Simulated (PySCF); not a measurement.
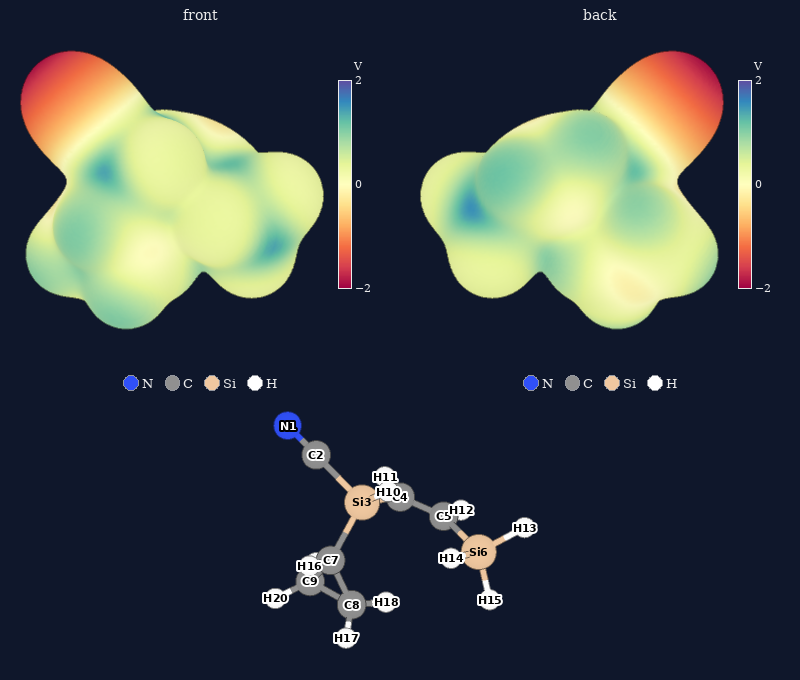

Figure 1: C$_{6}$H$_{11}$NSi$_{2}$. The electrostatic potential painted on the density surface at 0.002 e/bohr³, seen from the front and from behind; red is negative and blue positive. The bare structure is drawn below in the same view.

Geometry: PBE0-D3(BJ)/def2-SVP.

Computed with PBE0/pcSseg-1, SCF density, gas phase, non-relativistic in PySCF.

```xyz
20

N    -0.6819   -1.7398   -3.7625
C    -0.3569   -1.0978   -2.8528
Si    0.1545   -0.0725   -1.3753
C     0.9590   -1.2806   -0.1853
C     1.7433   -0.9711    0.8645
Si    2.2904    0.7411    1.4074
C    -1.3831    0.6865   -0.6575
C    -1.5408    0.8985    0.8300
C    -2.3328   -0.1656    0.1525
H     1.1064    0.9427   -1.9052
H     0.7409   -2.3428   -0.3683
H     2.1216   -1.8052    1.4750
H     3.7808    0.8368    1.3655
H     1.6952    1.7803    0.5159
H     1.8425    0.9891    2.8122
H    -1.8573    1.4419   -1.2944
H    -2.0524    1.8083    1.1541
H    -0.7298    0.5832    1.4942
H    -2.0602   -1.2083    0.3440
H    -3.4035   -0.0086   -0.0003
```

Q: Where is the surface potential most negative and most positive?

A: The most negative region (about −1.9 V) lies over N1, the most positive (about +1.4 V) over Si3 and Si6. N1 is a likely acceptor of a hydrogen bond.

Q: How polar is the molecule by this calculation?

A: Its dipole moment is 4.25 D.

The PBE0/pcSseg-1 NMR shielding run behind this (20 atoms in its input) took 1.9 min on one thread of Arm Neoverse N1, with a peak memory of 1.1 GiB. The host was shared with other jobs, which can slow a run.
